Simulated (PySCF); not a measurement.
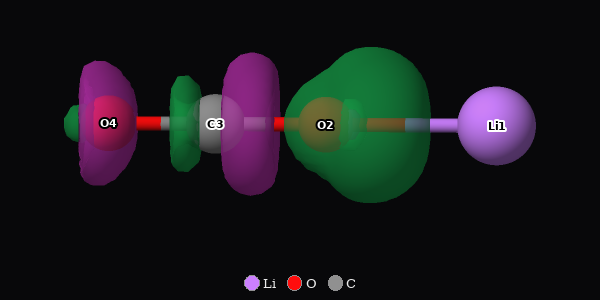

Figure 1: CLiO₂, charge +1, SMILES `[Li+].O=C=O`. Density of the complex less the densities of the two fragments at the same geometry, ±0.03 e/Å³ (green: gain, purple: loss). Fragment A: Li(+1) (atom 1); fragment B: CO2.

Level of theory: HF/def2-SVPD (PySCF), at a geometry from GFN2-xTB. GFN2-xTB bond lengths at metals and heavier atoms can be off by up to 0.1 Å and shapes distorted, which carries into these values.

Input script:

```python
import numpy as np
from pyscf import gto, scf, dft
from pyscf.scf import atom_ks, atom_hf
from scipy.linalg import block_diag
from pyscf.dispersion import dftd3

def solve(mol, dm0=None, hcore=None):
    mf = scf.UHF(mol) if mol.spin else scf.RHF(mol)
    mf = mf.density_fit(auxbasis='def2-universal-jkfit')
    mf.conv_tol, mf.max_cycle = 1e-8, 80
    if hcore is not None:
        mf.get_hcore = lambda *args: hcore
    mf.kernel(dm0)
    if not mf.converged:
        mf = mf.newton().run(mf.mo_coeff, mf.mo_occ, max_cycle=30)
    assert mf.converged, 'SCF not converged'
    return mf

mol = gto.M(atom='''
Li    -2.59563     0.00047     0.00000
O     -0.79700    -0.00029     0.00000
C      0.36841    -0.00008     0.00000
O      1.49406     0.00017     0.00000
''', basis='def2-svpd', charge=1, spin=0, verbose=4)
mol_a = gto.M(atom='''
Li    -2.59563     0.00047     0.00000
ghost-O     -0.79700    -0.00029     0.00000
ghost-C      0.36841    -0.00008     0.00000
ghost-O      1.49406     0.00017     0.00000
''', basis='def2-svpd', charge=1, spin=0, verbose=4)
mol_b = gto.M(atom='''
ghost-Li    -2.59563     0.00047     0.00000
O     -0.79700    -0.00029     0.00000
C      0.36841    -0.00008     0.00000
O      1.49406     0.00017     0.00000
''', basis='def2-svpd', charge=0, spin=0, verbose=4)
ab, a, b = solve(mol), solve(mol_a), solve(mol_b)
e_int = ab.e_tot - a.e_tot - b.e_tot
print('counterpoise-corrected interaction energy / kcal/mol', e_int * 627.5095)
def disp(atoms, charge):
    m = gto.M(atom=atoms, charge=charge, basis='sto-3g', spin=None, unit='Bohr', verbose=0)
    return dftd3.DFTD3Dispersion(m, xc='hf', version='d3bj').get_dispersion()['energy']
e_disp = disp(mol._atom, mol.charge) - disp(mol._atom[:1], mol_a.charge) - disp(mol._atom[1:], mol_b.charge)
print('D3(BJ) part / kcal/mol', e_disp * 627.5095)
# spherically averaged free atoms, for the promolecule
atm = scf.atom_hf.get_atm_nrhf(mol)
pro = block_diag(*[(atm[a[0]][2] * atm[a[0]][3]) @ atm[a[0]][2].T for a in mol._atom])
np.savez('result.npz', e_int=e_int, e_disp=e_disp, dm_a=a.make_rdm1(), dm_b=b.make_rdm1(), c=ab.mo_coeff, occ=ab.mo_occ, eps=ab.mo_energy, pro=pro, d=[f.dip_moment(verbose=0) for f in (ab, a, b)])
```

Launched as:

```sh
OMP_NUM_THREADS=1 python input.py
```

The run took 1.8 s on 1 thread of AMD EPYC 7R13 Processor (Zen 3), on a shared host, peak memory 0.17 GiB.

Partitions, critical points and surface values were worked out afterwards from this run's density.

> How is the density rearranged on binding?

Hirshfeld charges show 0.024 e passing from B to A. By Hirshfeld charges, electrons gather most on O2 (−0.131 e) and leave O4 most (+0.098 e); 0.23 e is displaced in all.

> What is the interaction energy, and which contacts carry it?

The counterpoise-corrected interaction energy of the frozen fragments is −21.5 kcal/mol without dispersion correction and −24.7 kcal/mol with D3(BJ). D3 uses neutral-atom coefficients and tends to overbind metal cations. The pair geometry is semi-empirical, not a minimum at this level. Contacts: Li1···O2, 1.80 Å, ρ = 0.035 a.u. The pose is a local one from a semi-empirical search, not shown to be the most stable.
